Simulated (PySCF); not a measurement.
NMR shielding calculation of C5H8FNO

System: C5H8FNO, SMILES CO[C@H](C)[C@H](F)C#N.
Method: GIAO PBE0/pcSseg-1 NMR shielding, non-relativistic, gas phase (PySCF 2.14.0).

The geometry comes from this level: GFN2-xTB. Figures and captions count atoms from 1; the log counts them from 0 in places.

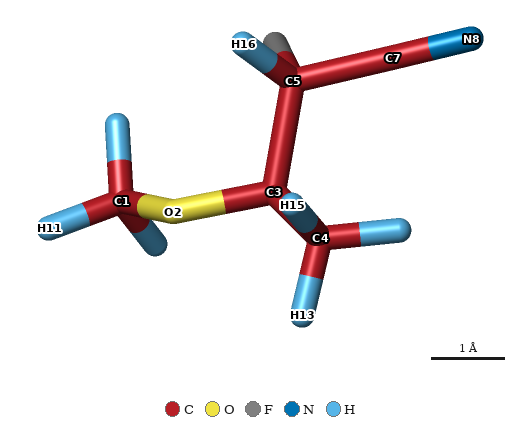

*The input geometry (stick view, seen at a tilt; atoms are numbered from 1 in the order of the input).*

Results in brief

```tsv
quantity	value
outcome	converged
total energy	−424.603227 hartree
HOMO	−8.01 eV
LUMO	−0.22 eV
dipole moment	3.07 D
isotropic shielding, C	66.7 to 166.7 ppm
isotropic shielding, O	284.6 ppm
isotropic shielding, F	380.2 ppm
isotropic shielding, N	−52.5 ppm
isotropic shielding, H	26.5 to 30.5 ppm
hardware	1 CPU thread, shared host
wall time	22 s
peak memory	0.81 GiB
```

The input
```
{"job": {"xc": "PBE0", "basis": "pcSseg-1", "kind": "nmr", "pop": true}, "charge": 0, "multiplicity": 1}
C     -1.152775     1.961820    -0.047469
O     -1.212548     0.575629     0.207414
C     -0.143816    -0.183880    -0.297340
C     -0.601344    -1.639090    -0.330274
C      1.122481    -0.028325     0.589008
F      1.743610     1.178749     0.323382
C      2.080276    -1.095079     0.365633
N      2.848516    -1.919958     0.182744
H     -1.025860     2.159005    -1.117790
H     -0.341573     2.449019     0.500987
H     -2.105921     2.366934     0.285992
H      0.122743     0.158020    -1.311445
H     -1.516478    -1.705996    -0.911783
H      0.156199    -2.275207    -0.778766
H     -0.811830    -1.983136     0.679190
H      0.830719    -0.009561     1.649105
```

The first line tells a small driver script what to run in PySCF; the rest is the geometry in Å.

Launched with:
```bash
OMP_NUM_THREADS=1 python <driver script> task.json out
```

The program's output
```
coarse grid: 13624 points
cycle   1  E = -424.4150785823  dE =  1.012e+00  |g| = 8.023e-01  |ddm| = 3.485e+00
cycle   2  E = -424.1332606427  dE =  2.818e-01  |g| = 1.453e+00  |ddm| = 1.806e+00
cycle   3  E = -424.5271669820  dE = -3.939e-01  |g| = 2.328e-01  |ddm| = 1.270e+00
cycle   4  E = -424.5370253905  dE = -9.858e-03  |g| = 9.022e-02  |ddm| = 1.908e-01
cycle   5  E = -424.5385656958  dE = -1.540e-03  |g| = 2.098e-02  |ddm| = 6.982e-02
cycle   6  E = -424.5386561913  dE = -9.050e-05  |g| = 4.203e-03  |ddm| = 1.847e-02
cycle   7  E = -424.5386597502  dE = -3.559e-06  |g| = 1.043e-03  |ddm| = 3.309e-03
final grid: 132824 points
cycle   8  E = -424.6031988902  dE = -3.991e-05  |g| = 1.217e-02  |ddm| = 3.158e-02
cycle   9  E = -424.6031722256  dE =  2.666e-05  |g| = 1.754e-02  |ddm| = 1.978e-02
cycle  10  E = -424.6032265127  dE = -5.429e-05  |g| = 1.438e-03  |ddm| = 1.229e-02
cycle  11  E = -424.6032269484  dE = -4.357e-07  |g| = 2.117e-04  |ddm| = 1.408e-03
cycle  12  E = -424.6032269529  dE = -4.532e-09  |g| = 1.727e-04  |ddm| = 2.764e-04
cycle  13  E = -424.6032269584  dE = -5.494e-09  |g| = 5.472e-05  |ddm| = 1.372e-04
cycle  14  E = -424.6032269591  dE = -6.401e-10  |g| = 1.124e-05  |ddm| = 4.238e-05
```

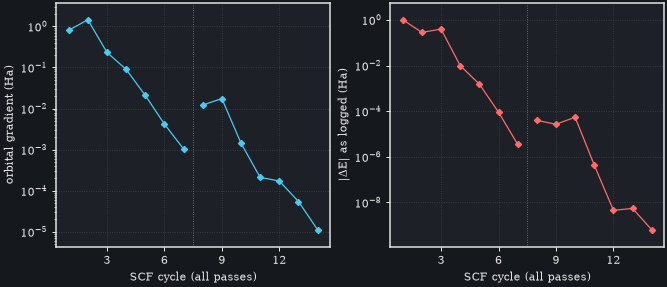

*Convergence of the self-consistent field: orbital gradient and size of the energy change against the SCF cycle. The dotted line marks the change from a coarse to the final integration grid.*

The first 7 cycles use a coarse grid, the final grid takes over at cycle 8, and the field converges after 14 cycles in all.

```
converged SCF energy = -424.6032269591

GIAO shielding tensors (ppm)
atom      isotropic    diamagn.    paramagn.     s11        s22        s33       span
  0 C      124.749     244.642    -119.893     92.787    100.006    181.455     88.667
  1 O      284.582     396.814    -112.232    239.444    276.080    338.223     98.780
  2 C      102.176     246.199    -144.023     84.516     90.582    131.431     46.915
  3 C      166.651     248.004     -81.353    144.850    170.189    184.915     40.065
  4 C       95.917     244.639    -148.722     58.560     90.466    138.725     80.165
  5 F      380.241     472.647     -92.407    349.590    377.916    413.215     63.624
  6 C       66.737     261.782    -195.046    -51.554    -43.523    295.287    346.841
  7 N      -52.536     338.781    -391.317   -214.208   -201.216    257.816    472.023
  8 H       28.317      29.453      -1.135     24.926     25.788     34.237      9.311
  9 H       27.721      29.724      -2.003     22.996     27.056     33.112     10.115
 10 H       27.814      28.368      -0.554     23.799     25.297     34.347     10.549
 11 H       27.985      32.171      -4.186     26.696     27.267     29.993      3.297
 12 H       30.264      29.542       0.722     26.027     28.070     36.696     10.669
 13 H       30.126      30.469      -0.344     25.142     29.344     35.891     10.749
 14 H       30.532      30.275       0.257     27.504     28.447     35.645      8.141
 15 H       26.539      29.023      -2.484     25.097     26.125     28.396      3.299
```

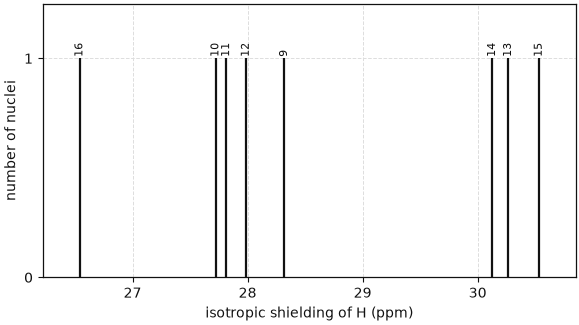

*Isotropic shieldings of the hydrogen nuclei in this fixed geometry, labelled by atom number; shielding grows to the right, so chemical shift grows to the left.*

The least shielded is H16 (26.5 ppm), the most shielded H15 (30.5 ppm).

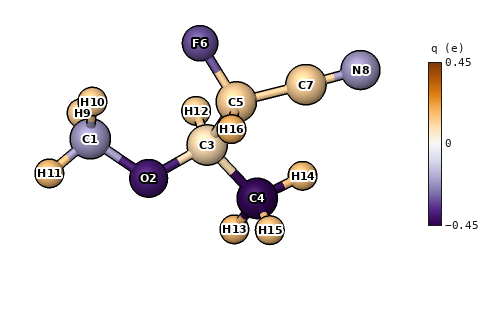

*IAO charges, as the colour of each atom (ball-and-stick view, seen at a tilt; atoms are numbered from 1 in the order of the input).*

By element: C −0.43 to +0.13, O −0.39, F −0.31, N −0.21 and H +0.13 to +0.18 e.

Hardware used: one thread of Arm Neoverse V2. The machine was shared with other jobs.
